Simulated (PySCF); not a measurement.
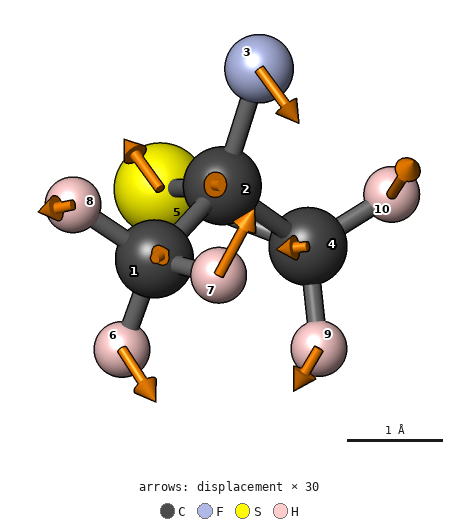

A relaxation of C$_{3}$H$_{5}$FS. The starting structure is drawn; orange arrows show the displacements, 30 times their true length. The two geometries are superimposed by the best rigid fit.

Style: ball-and-stick. Shown from a free direction.

The start comes from GFN2-xTB.

These are results of PBE0-D3(BJ)/def2-SVP geometry optimisation, gas phase (PySCF 2.14.0, density-fitted response routines), not measurements. 

> What happened in the run?

Over 7 geometry steps the energy falls by 2.14 kJ/mol. The largest force component goes from 0.53 to 0.019 eV/Å. The atom that moves furthest after the best rigid fit is H10 (0.032 Å). Largest moves by element: H 0.032 Å, S 0.026 Å, F 0.024 Å, C 0.013 Å. Some distances before and after: C4–H10 1.082 → 1.095 Å, C1–H6 1.086 → 1.097 Å, C4–S5 1.810 → 1.821 Å, C2–F3 1.363 → 1.356 Å. The run took about 40 core-seconds on a shared host.
